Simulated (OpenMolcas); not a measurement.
# BBr2Cl (dibromo(chloro)borane): RI-MP2/aug-pcseg-1 (RICD fitting)

Aim: the energy change on altering one bond length of BBr2Cl (dibromo(chloro)borane) at RI-MP2/aug-pcseg-1 (RICD fitting), from 2 runs. 

The results are computed with OpenMolcas 26.06.

## (1) The molecule

BBr2Cl has 4 atoms, charge 0, and is taken as a singlet. As SMILES, `ClB(Br)Br`. The shape is that of a PBE0-D4/def2-TZVP optimisation.

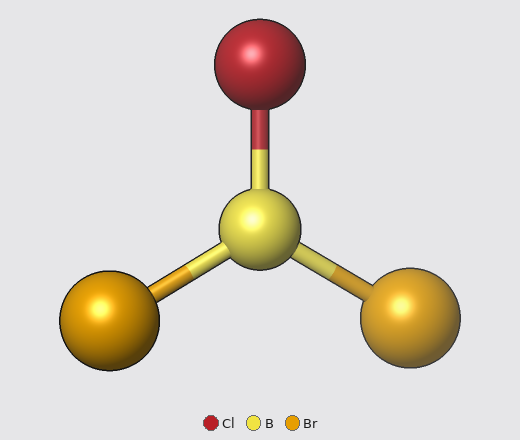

Viewed from a chosen angle; chlorine red, boron yellow, bromine amber.

## (2) The energy at RI-MP2/aug-pcseg-1 (RICD fitting)

job.inp

```
* BBr2Cl RI-MP2

&GATEWAY
  BasLib=$CurrDir
  Coord
  4
  angstrom
  Cl      -0.203300      -1.644940       0.633550
  B       -0.004820      -0.039040       0.015030
  Br       1.283490       1.123730       0.785650
  Br      -1.075360       0.560270      -1.434250
  Basis=aug-pcseg-1
  Group=NoSym
  RICD

&SEWARD

&SCF
  PrOrbitals=1 1

&MBPT2
  Frozen=24
```

The basis set aug-pcseg-1 is read from a file made from the Basis Set Exchange's data (not shown).

Run with:

```console
$ export MOLCAS_MEM=1860
$ pymolcas job.inp > job.log
```

The program printed, cut to the lines that bear on the results:

```text
--- Start Module: gateway ---
[...]
--- Stop Module: gateway /rc=_RC_ALL_IS_WELL_ ---
[...]
      Basis functions          122
[...]
--- Start Module: scf ---
[...]
       Convergence after  10 Iterations
[...]
::    Total SCF energy                              -5628.4285303355
[...]
      Total spin, S                                     0.0000000000
[...]
      Total electronic charge=   92.000000
      Total            charge=   -0.000000
[...]
      Dipole Moment (debye):
      Origin of the operator (angstrom)=    0.0454    0.3677   -0.1416
                   X= -7.2997E-03               Y= -5.9148E-02               Z=  2.2782E-02           Total=  6.3803E-02
      Quadrupole Moment (debye*angstrom):
[...]
--- Stop Module: scf /rc=_RC_ALL_IS_WELL_ ---
[...]
--- Start Module: mbpt2 ---
[...]
WARNING!
Default frozen orbitals as non valence orbitals is overwritten by user input.
Default values:  34
[...]
       Reference weight ( Cref**2 )         =        0.83117
::    Total MBPT2 energy                            -5628.9008381083
[...]
--- Stop Module: mbpt2 /rc=_RC_ALL_IS_WELL_ ---
[...]
```

It took 6.9 s on 1 thread of Arm Neoverse V2, shared host; peak memory 0.092 GiB.

## (3) The distorted shape

job.inp

```
>>> EXPORT MOLCAS_PRINT=2

&GATEWAY
 BasLib
 $CurrDir
 Coord
 4
 angstrom
 Cl      -0.332107      -1.761195       0.556502
 B       -0.133627      -0.155295      -0.062018
 Br       1.283490       1.123730       0.785650
 Br      -1.204167       0.444015      -1.511298
 Basis
 aug-pcseg-1
 Group
 NoSym
 RICD

&SEWARD

&SCF
 PrOrbitals
 1 1

&MBPT2
 Frozen
 24
```

The basis set aug-pcseg-1 is read from a file made from the Basis Set Exchange's data (not shown).

Run with:

```console
$ export MOLCAS_MEM=1860
$ pymolcas job.inp > job.log
```

The program printed, cut to the lines that bear on the results:

```text
--- Start Module: gateway ---
[...]
--- Stop Module: gateway /rc=_RC_ALL_IS_WELL_ ---
[...]
      Basis functions          122
[...]
--- Start Module: scf ---
[...]
       Convergence after  11 Iterations
[...]
::    Total SCF energy                              -5628.4203215750
[...]
      Total spin, S                                     0.0000000000
[...]
      Total electronic charge=   92.000000
      Total            charge=   -0.000000
[...]
      Dipole Moment (debye):
      Origin of the operator (angstrom)=   -0.0335    0.2965   -0.1888
                   X= -6.5106E-01               Y= -5.9687E-01               Z= -3.8467E-01           Total=  9.6339E-01
      Quadrupole Moment (debye*angstrom):
[...]
--- Stop Module: scf /rc=_RC_ALL_IS_WELL_ ---
[...]
--- Start Module: mbpt2 ---
[...]
WARNING!
Default frozen orbitals as non valence orbitals is overwritten by user input.
Default values:  34
[...]
       Reference weight ( Cref**2 )         =        0.82880
::    Total MBPT2 energy                            -5628.8927656541
[...]
--- Stop Module: mbpt2 /rc=_RC_ALL_IS_WELL_ ---
[...]
```

Wall time 7.2 s (1 thread of Arm Neoverse V2, shared host); peak memory 0.092 GiB.

## (4) Outcome

At RI-MP2/aug-pcseg-1 (RICD fitting), 24 core orbitals frozen:

| quantity | value |
| --- | --- |
| first shape: total energy | -5628.90084 Eh |
| first shape: dipole moment (mean-field density) | 0.06 D |
| first shape: HOMO energy (Hartree–Fock orbitals) | -11.48 eV |
| first shape: LUMO energy (Hartree–Fock orbitals) | 1.13 eV |
| first shape: HOMO–LUMO gap (Hartree–Fock orbitals) | 12.61 eV |
| first shape: correlation energy (24 core orbitals frozen) | -472.3 mEh |
| distorted shape: total energy | -5628.89277 Eh |
| distorted shape: dipole moment (mean-field density) | 0.96 D |
| distorted shape: HOMO energy (Hartree–Fock orbitals) | -11.49 eV |
| distorted shape: LUMO energy (Hartree–Fock orbitals) | 1.07 eV |
| distorted shape: HOMO–LUMO gap (Hartree–Fock orbitals) | 12.56 eV |
| distorted shape: correlation energy (24 core orbitals frozen) | -472.4 mEh |
| energy change with the B2–Br3 bond stretched from 1.899 to 2.089 Å | 0.220 eV |

In words: With the B2–Br3 bond stretched from 1.899 to 2.089 Å the energy rises by 0.22 eV (21.2 kJ/mol). The first shape isn't relaxed at this level, so the change isn't measured from a minimum. Mulliken charges (first shape) of the mean-field density run from -0.69 on Br3 to +1.97 on B2; in a basis this large or diffuse they mean little.
